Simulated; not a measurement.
# Which metal contacts honeycomb BAs? The Schottky-Mott estimate

If a metal and one layer of honeycomb BAs lined up by their vacuum levels alone, the barrier for electrons would be the work function less the affinity, and that for holes the ionisation energy less the work function. What does that give for common contact metals?

Set-up. Plane waves with PAW datasets (the program's set soft_2), PBE. Layers: cell and atoms relaxed with a dispersion term, band edges read against the vacuum level. Here the gap is 0.76 eV, the ionisation energy 4.90 eV and the affinity 4.14 eV. Metals: relaxed slabs of 7 layers at the tabulated experimental lattice constant, Fermi-Dirac smearing of 0.1 eV, Ni with spin. Labels allow 0.1 eV either way.

Results:

| metal | work function (eV) | barrier for electrons (eV) | barrier for holes (eV) | by the rule |
| --- | --- | --- | --- | --- |
| Sc(0001) | 3.59 | −0.55 | 1.31 | no barrier for electrons |
| Al(111) | 4.03 | −0.11 | 0.87 | no barrier for electrons |
| Hf(0001) | 4.33 | 0.19 | 0.57 | favours electrons |
| Ti(0001) | 4.37 | 0.23 | 0.53 | favours electrons |
| Ag(111) | 4.49 | 0.35 | 0.41 | mid-gap |
| Mo(110) | 4.56 | 0.42 | 0.34 | mid-gap |
| Cu(111) | 4.82 | 0.68 | 0.08 | at the valence edge |
| W(110) | 4.84 | 0.70 | 0.06 | at the valence edge |
| Ru(0001) | 5.01 | 0.87 | −0.11 | no barrier for holes |
| Ni(111) | 5.06 | 0.92 | −0.16 | no barrier for holes |
| Pd(111) | 5.24 | 1.10 | −0.34 | no barrier for holes |
| Au(111) | 5.27 | 1.13 | −0.37 | no barrier for holes |
| Pt(111) | 5.71 | 1.57 | −0.81 | no barrier for holes |

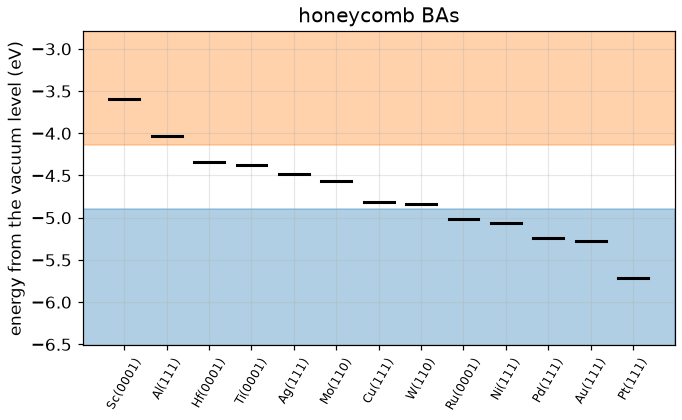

Fermi levels of the metals (black) against the layer's valence band (blue) and conduction band (orange).

**Answer.** By the rule the Fermi level lies over the conduction edge for 2, inside the gap for 6 and under the valence edge for 5 of the 13 metals. The middle of the gap lies 4.52 eV under the vacuum level: metals with a smaller work function favour electrons, those with a larger one holes. Worked for Cu(111): 4.82 − 4.14 = 0.68 eV and 4.90 − 4.82 = 0.08 eV, which add up to the gap, 0.76 eV.

What the numbers leave out: This is the limit without any interaction. A real contact lowers the metal's work function by compressing its electron tail, moves charge and can pin the Fermi level, so barriers at bonded contacts depend far less on the metal; van der Waals contacts come nearer to the rule. The layer is built from a prototype, and its stability was not tested. PBE gaps usually lie under quasiparticle gaps, which makes the two barriers together too small, and a missing barrier can be an artefact of that. Spin-orbit coupling is left out. The table is a selection: not every member that was run is listed.

Wall times in the study that this comes from, which may hold more runs than are used here, on shared hosts:

| run | level | formula | atoms | k-mesh | cutoff | hardware | runs | wall time |
| --- | --- | --- | --- | --- | --- | --- | --- | --- |
| cell relaxation | PBE-D3(BJ) | BAs | 2 | 12×12×1 | 420 eV | 2 threads of Arm Neoverse V2 | 1 | 13 s |
| SCF, bands and DOS | PBE-D3(BJ) | BAs | 2 | 18×18×1 | 420 eV | 2 threads of Arm Neoverse V2 | 1 | 5.8 s |
| SCF and bands | PBE-D3(BJ) | BAs | 2 | 18×18×1 | 420 eV | 2 threads of Arm Neoverse V2 | 2 | 5.9 s each |
| SCF | PBE | Sc | 7 | 14×14×1 | 420 eV to 1350 eV | 2 threads of Intel Xeon 6975P-C (Granite Rapids) | 3 | 40 s to 3.2 min each |
| SCF | LDA | Sc | 7 | 14×14×1 | 420 eV to 1061.2 eV | 2 threads of Intel Xeon 6975P-C (Granite Rapids) | 2 | 42 s to 3.1 min each |
| SCF | PBEsol | Sc | 7 | 14×14×1 | 420 eV | 2 threads of Intel Xeon 6975P-C (Granite Rapids) | 1 | 42 s |
| SCF | RPBE | Sc | 7 | 14×14×1 | 420 eV | 2 threads of Intel Xeon 6975P-C (Granite Rapids) | 1 | 43 s |
| SCF | r2SCAN | Sc | 7 | 14×14×1 | 500 eV | 2 threads of Intel Xeon 6975P-C (Granite Rapids) | 1 | 67 s |
| relaxation of atoms | PBE | Sc | 7 | 14×14×1 | 420 eV | 2 threads of Intel Xeon 6975P-C (Granite Rapids) | 1 | 50 s |
| SCF | PBE | Al | 7 | 16×16×1 | 420 eV to 570 eV | 2 threads of Arm Neoverse V2 | 3 | 8.6 to 12 s each |
| SCF | LDA | Al | 7 | 16×16×1 | 420 eV to 598.7 eV | 2 threads of Arm Neoverse V2 | 2 | 8.1 to 12 s each |
| SCF | PBEsol | Al | 7 | 16×16×1 | 420 eV | 2 threads of Arm Neoverse V2 | 1 | 7.6 s |
| SCF | RPBE | Al | 7 | 16×16×1 | 420 eV | 2 threads of Arm Neoverse V2 | 1 | 7.6 s |
| SCF | r2SCAN | Al | 7 | 16×16×1 | 500 eV | 2 threads of Arm Neoverse V2 | 1 | 16 s |
| relaxation of atoms | PBE | Al | 7 | 16×16×1 | 420 eV | 2 threads of Arm Neoverse V2 | 1 | 13 s |
| SCF | PBE | Hf | 7 | 15×15×1 | 420 eV to 1230 eV | 4 threads of Intel Xeon 6975P-C (Granite Rapids) | 3 | 51 s to 2.9 min each |
| SCF | LDA | Hf | 7 | 15×15×1 | 420 eV to 789.1 eV | 4 threads of Intel Xeon 6975P-C (Granite Rapids) | 2 | 45 to 48 s each |
| SCF | PBEsol | Hf | 7 | 15×15×1 | 420 eV | 4 threads of Intel Xeon 6975P-C (Granite Rapids) | 1 | 49 s |
| SCF | RPBE | Hf | 7 | 15×15×1 | 420 eV | 4 threads of Intel Xeon 6975P-C (Granite Rapids) | 1 | 49 s |
| SCF | r2SCAN | Hf | 7 | 15×15×1 | 500 eV | 4 threads of Intel Xeon 6975P-C (Granite Rapids) | 1 | 85 s |
| relaxation of atoms | PBE | Hf | 7 | 15×15×1 | 420 eV | 4 threads of Intel Xeon 6975P-C (Granite Rapids) | 1 | 2.8 min |
| SCF | PBE, spin-orbit | Hf | 7 | 15×15×1 | 420 eV | 4 threads of Intel Xeon 6975P-C (Granite Rapids) | 1 | 5.3 min |
| SCF | PBE | Ti | 7 | 16×16×1 | 420 eV to 1230 eV | 2 threads of Arm Neoverse N1 | 3 | 63 s to 7.6 min each |
| SCF | LDA | Ti | 7 | 16×16×1 | 420 eV to 1142.9 eV | 2 threads of Arm Neoverse N1 | 2 | 63 s to 6.5 min each |
| SCF | PBEsol | Ti | 7 | 16×16×1 | 420 eV | 2 threads of Arm Neoverse N1 | 1 | 62 s |
| SCF | RPBE | Ti | 7 | 16×16×1 | 420 eV | 2 threads of Arm Neoverse N1 | 1 | 60 s |
| SCF | r2SCAN | Ti | 7 | 16×16×1 | 500 eV | 2 threads of Arm Neoverse N1 | 1 | 2.1 min |
| relaxation of atoms | PBE | Ti | 7 | 16×16×1 | 420 eV | 2 threads of Arm Neoverse N1 | 1 | 3.1 min |
| SCF | PBE | various | 7 | 16×16×1 to 18×18×1 | 420 eV to 1800 eV | 4 threads of Arm Neoverse N1 | 24 | 37 s to 23 min each |
| SCF | LDA | various | 7 | 16×16×1 to 18×18×1 | 420 eV to 1251.7 eV | 4 threads of Arm Neoverse N1 | 16 | 36 s to 5.9 min each |
| SCF | PBEsol | various | 7 | 16×16×1 to 18×18×1 | 420 eV | 4 threads of Arm Neoverse N1 | 8 | 37 s to 1.7 min each |
| SCF | RPBE | various | 7 | 16×16×1 to 18×18×1 | 420 eV | 4 threads of Arm Neoverse N1 | 8 | 36 s to 1.7 min each |
| SCF | r2SCAN | various | 7 | 16×16×1 to 18×18×1 | 500 eV | 4 threads of Arm Neoverse N1 | 8 | 73 s to 3.1 min each |
| relaxation of atoms | PBE | various | 7 | 16×16×1 to 18×18×1 | 420 eV | 4 threads of Arm Neoverse N1 | 8 | 82 s to 4.4 min each |
| SCF | PBE, spin-orbit | various | 7 | 16×16×1 to 17×17×1 | 420 eV | 4 threads of Arm Neoverse N1 | 7 | 4.8 to 13 min each |
| SCF | PBE, spin-polarised | Ni | 7 | 19×19×1 | 420 eV to 1400 eV | 4 threads of Arm Neoverse N1 | 2 | 2.9 to 15 min each |
| SCF | LDA, spin-polarised | Ni | 7 | 19×19×1 | 420 eV to 1333.4 eV | 4 threads of Arm Neoverse N1 | 2 | 3.7 to 14 min each |
| SCF | PBEsol, spin-polarised | Ni | 7 | 19×19×1 | 420 eV | 4 threads of Arm Neoverse N1 | 1 | 2.9 min |
| SCF | RPBE, spin-polarised | Ni | 7 | 19×19×1 | 420 eV | 4 threads of Arm Neoverse N1 | 1 | 2.8 min |
| SCF | r2SCAN, spin-polarised | Ni | 7 | 19×19×1 | 500 eV | 4 threads of Arm Neoverse N1 | 1 | 34 min |
| relaxation of atoms | PBE, spin-polarised | Ni | 7 | 19×19×1 | 420 eV | 4 threads of Arm Neoverse N1 | 1 | 4.9 min |
